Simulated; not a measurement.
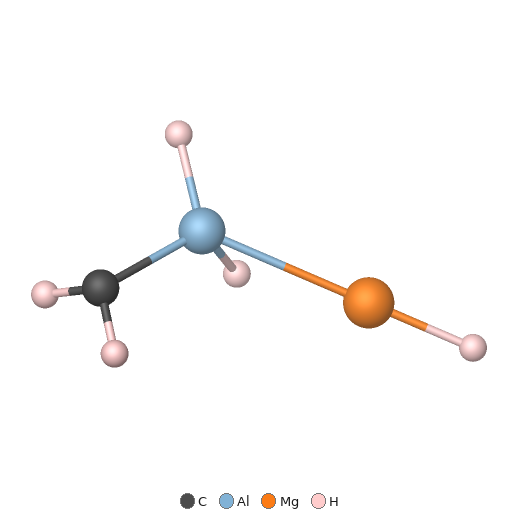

Starting geometry of the run.

The calculation was set up as follows.

```yaml
crystal:
  periodic: [false, false, false]
  atoms:
    - {symbol: C, position_ang: [-1.033915, 1.000996, -0.532048]}
    - {symbol: Al, position_ang: [0.714421, 0.176645, -0.164898]}
    - {symbol: Mg, position_ang: [1.121788, -2.153884, 1.233357]}
    - {symbol: H, position_ang: [1.006373, -1.171589, -0.803199]}
    - {symbol: H, position_ang: [-1.889461, 0.457503, -0.126397]}
    - {symbol: H, position_ang: [-1.178075, 1.100369, -1.614604]}
    - {symbol: H, position_ang: [1.946641, 1.009221, -0.774750]}
    - {symbol: H, position_ang: [1.375988, -3.611129, 2.107682]}
basis:
  gaussian: {orbitals: def2-SVP}
hamiltonian: {xc: pbe, dispersion: d4}
relax: {f_tol: 0.03, max_steps: 250}
```

It was started with:

```sh
dft run in.yaml --threads 2 --pin off --events-out ev --progress --plain --max-ram 4352MiB
```

What the program printed (its end):

```
820 factors; their error is unknown
mean field -13145.08546171 eV, -483.0729806588 hartree, gradient 2.1e-5 eV, S^2 0.000000; 1 other end points of the search recorded, 0 dependent functions left out
the calculation of the forces begins
reference -13145.08551700 eV, -483.0729826907 hartree; 18, 18 occupied and 57, 57 virtual orbitals, 820 factors
Total energy: -13145.21573224 eV, -483.0777680124 hartree
Atom 0 at    -0.432483    -0.138533    -0.144935 Å, force    -0.002704    -0.000561    -0.011752 eV/Å
Atom 1 at     1.122965     0.151353    -1.242715 Å, force     0.027413    -0.022810     0.003055 eV/Å
Atom 2 at    -0.175679    -1.403299     1.527853 Å, force     0.004913    -0.000501     0.002077 eV/Å
Atom 3 at     1.487788    -0.878177    -2.427000 Å, force    -0.010194     0.023406     0.016164 eV/Å
Atom 4 at    -1.260736    -0.638222    -0.699984 Å, force     0.000631     0.004312     0.000980 eV/Å
Atom 5 at    -0.815563     0.803387     0.312087 Å, force    -0.005045     0.001821     0.003162 eV/Å
Atom 6 at     2.159104     1.333573    -0.894697 Å, force    -0.015175    -0.009740    -0.008290 eV/Å
Atom 7 at    -0.021636    -2.421951     2.894536 Å, force     0.000161     0.004073    -0.005396 eV/Å
Dipole moment:    -0.291488     0.012160     0.112401 e Å
```

Cost: the calculation behind this (8 atoms in its input) took 38 s (wall time) on 2 threads of Arm Neoverse V1. The host was shared, so the time is rough. The program was a development build.
